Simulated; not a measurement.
# CH6O3Si: molecular dynamics, part 2 of 2

Purpose: to follow the molecule's vibrations and see whether its bonds hold. The start is relaxed first. Runs: 150 steps of 0.5 fs at constant energy, with velocities drawn for 100 K; 150 steps of 1 fs at constant energy, with velocities drawn for 400 K. SMILES of the start: CO[SiH](O)O.

RKS B3LYP-D4/6-31G. The steps go on from the part before.

### 9 The output, continued: dynamics from the start

The log, continued (excerpt; [...] marks lines left out):

```text
md step    76: t =    76.00 fs  T =   151.7 K  F+E_penalty+E_count = -15152.68775494 eV  E_kin = 0.176529 eV  conserved = -15152.51122545 eV  (31 SCF iters, 3 dispersion substeps)
[...]
md step    94: t =    94.00 fs  T =   160.2 K  F+E_penalty+E_count = -15152.69954184 eV  E_kin = 0.186336 eV  conserved = -15152.51320561 eV  (30 SCF iters, 3 dispersion substeps)
[...]
md step   112: t =   112.00 fs  T =   183.6 K  F+E_penalty+E_count = -15152.72777023 eV  E_kin = 0.213554 eV  conserved = -15152.51421575 eV  (30 SCF iters, 3 dispersion substeps)
[...]
md step   130: t =   130.00 fs  T =   268.8 K  F+E_penalty+E_count = -15152.82767564 eV  E_kin = 0.312749 eV  conserved = -15152.51492699 eV  (31 SCF iters, 3 dispersion substeps)
[...]
Atom 1 at     0.338371     0.322174     1.641290 Å, force     0.051852    -0.106205    -0.041939 eV/Å
Atom 2 at     1.512542     0.121729    -0.668068 Å, force     0.308242     0.252046    -0.184030 eV/Å
Atom 3 at     1.831570    -0.565984    -1.260495 Å, force     0.223840    -0.240968    -0.326173 eV/Å
Atom 4 at    -1.208891     0.966532    -0.246525 Å, force     0.784969    -0.412349     0.702044 eV/Å
Atom 5 at    -1.285266     1.049809    -1.194197 Å, force    -0.564167     0.451164    -1.165877 eV/Å
Atom 6 at    -0.380362    -1.669301    -0.033962 Å, force     0.267240    -0.127781    -0.761588 eV/Å
Atom 7 at    -1.646583    -2.304026     0.243513 Å, force     1.256981    -0.887175     1.044963 eV/Å
Atom 8 at    -1.705632    -2.297194     1.337712 Å, force    -0.577412    -0.469868     0.029386 eV/Å
Atom 9 at    -2.499394    -1.811533    -0.159257 Å, force    -0.691832     0.703761    -0.607501 eV/Å
Atom 10 at    -1.574095    -3.333573    -0.147047 Å, force    -0.132491     0.373883     0.243056 eV/Å
Dipole moment:    -0.185150    -0.421997    -0.268839 e Å
```

It took 3 min on 1 thread of AMD EPYC 9R45 (Zen 5), shared host; peak memory 0.15 GiB.

### 10 What the atoms did

One step in 8; energies are changes from step 0:

```csv
time (fs),T (K),potential energy change (meV/atom),total energy change (meV/atom)
0.0,400,0.0,0.00
8.0,221,19.3,0.42
16.0,209,20.5,0.38
24.0,172,24.7,0.64
32.0,208,20.7,0.39
40.0,194,22.3,0.52
48.0,162,25.5,0.32
56.0,196,21.9,0.28
64.0,154,26.3,0.32
72.0,171,24.8,0.56
80.0,100,32.4,0.65
88.0,170,24.8,0.53
96.0,188,22.7,0.34
104.0,154,26.3,0.29
112.0,184,23.2,0.30
120.0,210,20.5,0.40
128.0,253,16.0,0.44
136.0,226,19.0,0.56
144.0,276,13.6,0.45
150.0,244,17.0,0.51
```

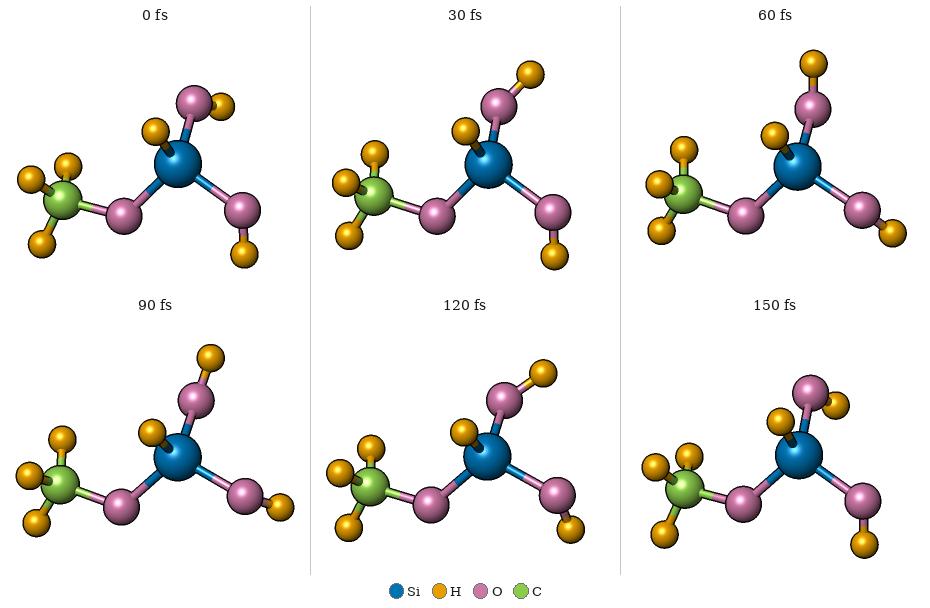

Six frames of the run, seen from a chosen angle. Sticks join atoms within a bonding distance in each frame.

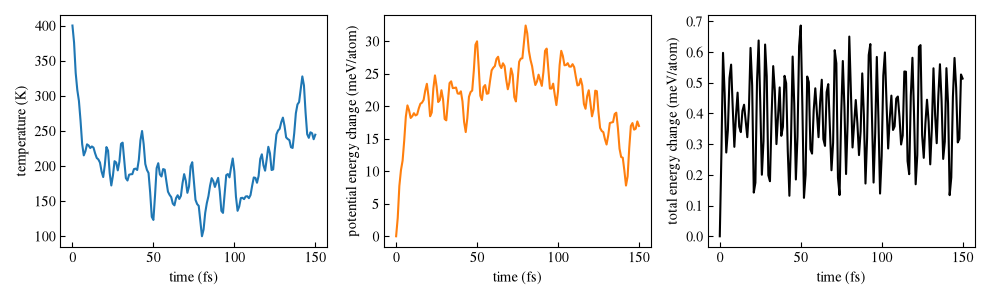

Time series of the run, each on its own scale.

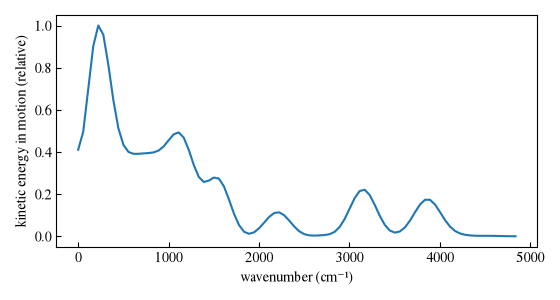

Power spectrum of the mass-weighted velocities; a run of 150 fs resolves no finer than about 440 cm⁻¹.

Maxima of the velocity power spectrum (cm⁻¹, relative height; resolution about 440 cm⁻¹): 220 (100), 1110 (49), 1500 (28), 2220 (11), 3170 (22), 3840 (17).

### 11 Positions and forces

Positions (Å) and forces (eV/Å):

```xyz
11
time_fs=19.0 T=184 dE=0.2579
Si    0.073   -0.061    0.200   -0.201   -0.371   -0.652
H     0.298    0.168    1.617    0.075    0.173    0.710
O     1.581    0.105   -0.604   -0.671    0.694    0.426
H     1.967   -0.608   -1.118    0.104   -0.396   -0.405
O    -1.269    0.922   -0.293    0.841   -0.944    0.648
H    -1.119    1.669   -0.859   -0.118    1.059   -0.814
O    -0.404   -1.662   -0.163    0.624    0.007    0.408
C    -1.584   -2.289    0.382   -1.225    1.223   -1.631
H    -1.603   -2.345    1.462    0.127   -0.132    0.427
H    -2.463   -1.698   -0.003    0.434   -0.468    0.701
H    -1.647   -3.240   -0.110    0.009   -0.846    0.181
11
time_fs=38.0 T=195 dE=0.2415
Si    0.072   -0.065    0.191    0.074   -0.196    0.560
H     0.286    0.209    1.663    0.006   -0.092   -0.271
O     1.593    0.121   -0.558   -0.265    0.075    0.070
H     1.796   -0.500   -1.273    0.238   -0.051   -0.318
O    -1.226    0.861   -0.350   -0.069   -0.483   -0.306
H    -1.469    1.775   -0.268   -0.062    0.773    0.073
O    -0.406   -1.665   -0.207   -0.365    0.131   -0.105
C    -1.612   -2.251    0.410    0.032    0.967   -0.371
H    -1.361   -2.273    1.467   -0.621   -0.509    0.408
H    -2.553   -1.665    0.223    0.923   -0.169    0.138
H    -1.746   -3.224   -0.038    0.108   -0.446    0.124
11
time_fs=56.0 T=196 dE=0.2410
Si    0.083   -0.098    0.201    0.069    0.206    0.070
H     0.352    0.159    1.696   -0.211   -0.095   -0.701
O     1.577    0.134   -0.545    0.141    0.256    0.111
H     1.817    0.016   -1.474   -0.120   -0.081   -0.056
O    -1.215    0.877   -0.425    0.475   -0.131    0.589
H    -1.499    1.618    0.136   -0.209    0.338   -0.172
O    -0.430   -1.671   -0.197    0.338   -0.176    0.147
C    -1.599   -2.229    0.431    0.139   -1.080    0.265
H    -1.444   -2.357    1.534   -0.155   -0.118   -0.731
H    -2.453   -1.609    0.253   -0.757    0.678    0.008
H    -1.814   -3.191   -0.069    0.291    0.203    0.470
11
time_fs=75.0 T=179 dE=0.2617
Si    0.077   -0.109    0.178   -0.053   -0.231    0.778
H     0.274    0.094    1.654    0.069   -0.015   -0.113
O     1.587    0.177   -0.556   -0.285    0.350   -0.721
H     1.601    0.471   -1.495    0.226   -0.266    0.430
O    -1.149    0.903   -0.412   -0.773    1.052    0.086
H    -1.604    1.715   -0.071    0.771   -1.048   -0.325
O    -0.426   -1.718   -0.152    0.008   -0.002    0.452
C    -1.644   -2.263    0.448    0.068   -0.951   -0.991
H    -1.600   -2.483    1.519    0.469    0.158    0.089
H    -2.458   -1.589    0.257   -0.697    0.481   -0.042
H    -1.858   -3.209   -0.094    0.198    0.472    0.354
11
time_fs=94.0 T=160 dE=0.2833
Si    0.084   -0.139    0.194    0.142    0.529   -1.004
H     0.368    0.070    1.605    0.111    0.093    0.725
O     1.541    0.255   -0.588    0.215   -0.143   -0.120
H     1.739    0.455   -1.522   -0.342   -0.277    0.412
O    -1.112    0.930   -0.429   -0.411    0.536    0.411
H    -1.276    1.863   -0.149    0.253   -0.933   -0.236
O    -0.428   -1.744   -0.089   -0.415    0.233   -0.455
C    -1.686   -2.293    0.402   -0.034   -0.109    0.586
H    -1.551   -2.501    1.458   -0.093    0.110    0.641
H    -2.577   -1.632    0.298    0.648   -0.318   -0.383
H    -1.839   -3.284   -0.029   -0.073    0.279   -0.578
11
time_fs=112.0 T=184 dE=0.2551
Si    0.102   -0.140    0.210   -0.733    0.364    0.254
H     0.393    0.103    1.641    0.061    0.036    0.225
O     1.522    0.295   -0.609    0.305   -0.672   -0.635
H     1.607   -0.002   -1.540    0.272    0.248    0.192
O    -1.122    0.921   -0.418    0.308    0.472    0.489
H    -0.896    1.879   -0.306   -0.431   -0.524   -0.273
O    -0.448   -1.722   -0.068    0.402   -0.096    0.047
C    -1.683   -2.326    0.380   -0.707    0.903    0.359
H    -1.725   -2.533    1.465    0.372    0.363   -0.098
H    -2.526   -1.630    0.133    0.397   -0.850    0.007
H    -1.753   -3.291   -0.094   -0.245   -0.246   -0.565
11
time_fs=131.0 T=257 dE=0.1701
Si    0.093   -0.091    0.239    0.744   -0.174   -0.215
H     0.427    0.156    1.713   -0.209   -0.037   -0.689
O     1.529    0.227   -0.663   -0.555    0.091    0.906
H     1.869   -0.198   -1.454   -0.049   -0.318   -0.294
O    -1.136    0.912   -0.337   -0.381   -0.757    0.888
H    -1.140    1.673   -0.893    0.125    0.883   -0.648
O    -0.430   -1.697   -0.067    0.168    0.062    0.502
C    -1.687   -2.337    0.333    0.731    0.208    0.395
H    -1.798   -2.476    1.435    0.324    0.181   -0.547
H    -2.496   -1.725   -0.028   -0.633    0.093   -0.217
H    -1.655   -3.307   -0.148   -0.264   -0.233   -0.080
11
time_fs=150.0 T=244 dE=0.1866
Si    0.103   -0.065    0.224   -0.927    0.464    1.068
H     0.338    0.322    1.641    0.052   -0.106   -0.042
O     1.512    0.122   -0.668    0.308    0.252   -0.184
H     1.832   -0.566   -1.260    0.224   -0.241   -0.326
O    -1.209    0.967   -0.246    0.785   -0.412    0.702
H    -1.285    1.050   -1.194   -0.564    0.451   -1.166
O    -0.380   -1.669   -0.034    0.267   -0.128   -0.762
C    -1.647   -2.304    0.243    1.257   -0.887    1.045
H    -1.706   -2.297    1.338   -0.577   -0.470    0.029
H    -2.499   -1.812   -0.159   -0.692    0.704   -0.608
H    -1.574   -3.334   -0.147   -0.133    0.374    0.243
```

Reading of run 2. The temperature starts at 400 K and averages 200 K in the second half, where it ranges from 100 to 328 K; a mean near half the start is what vibrations about a minimum give, since they share energy equally between motion and strain. The total energy strays from its start by at most 0.69 meV/atom, 3.2 % of the mean kinetic energy, fair for a step of 1 fs. The bonding pattern survives the run.

### 12 Outcome

What follows sums up all 2 parts.

| quantity | value |
| --- | --- |
| relaxation of the start | 16 moves, 0.578 eV lower |
| run 1: length | 150 steps of 0.5 fs |
| run 1: temperature, first and last step | 100 and 72 K |
| run 1: temperature, second half | mean 51 K, from 29 to 74 K |
| run 1: potential energy, second half | +5 meV/atom from this run's first step |
| run 1: largest change of the total energy | 0.05 meV/atom |
| run 1: bonds formed or broken | 0 |
| run 2: length | 150 steps of 1 fs |
| run 2: temperature, first and last step | 400 and 244 K |
| run 2: temperature, second half | mean 200 K, from 100 to 328 K |
| run 2: potential energy, second half | +22 meV/atom from this run's first step |
| run 2: largest change of the total energy | 0.69 meV/atom |
| run 2: bonds formed or broken | 0 |

What this shows: Mean temperatures of the second halves: 51 K, 200 K. No bond formed or broke in any run. 150 fs on 11 atoms is far too short and small for converged averages. The nuclei move classically, without zero-point motion, which matters most for hydrogen. The basis is very small, so the numbers are rough.
